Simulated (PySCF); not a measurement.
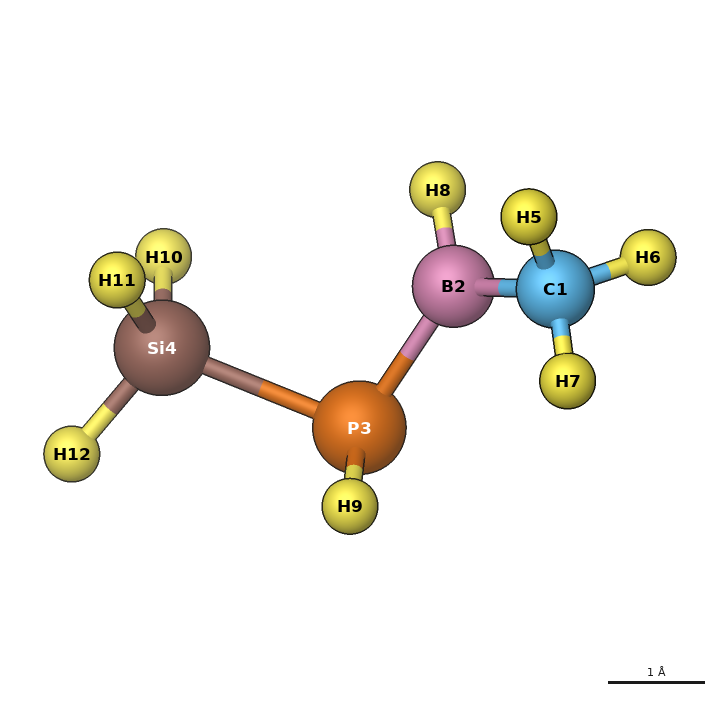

The view is orthographic, and the bar gives the scale. The computed structure is the end point of a PBE0-D3(BJ)/def2-SVP optimisation. No frequency run is at hand to confirm it as a minimum.

Give an XYZ file in the frame of the picture: x to the right, y up, z towards the viewer, origin at the mean of the atomic positions.

```xyz
12
CH8BPSi
C    1.97   0.37   1.01
B    0.90   0.40  -0.13
P   -0.09  -1.09  -0.72
Si  -2.17  -0.25  -0.88
H    1.69   1.13   1.76
H    2.95   0.70   0.61
H    2.10  -0.59   1.52
H    0.73   1.42  -0.77
H   -0.19  -1.91   0.44
H   -2.15   0.71  -2.02
H   -2.64   0.47   0.35
H   -3.11  -1.36  -1.17
```

Cost: the PBE0-D3(BJ)/def2-SVP geometry optimisation behind this (12 atoms in its input) took 25 s on one thread of Intel Xeon Platinum 8175M, with a peak memory of 0.43 GiB. The host was shared with other jobs.
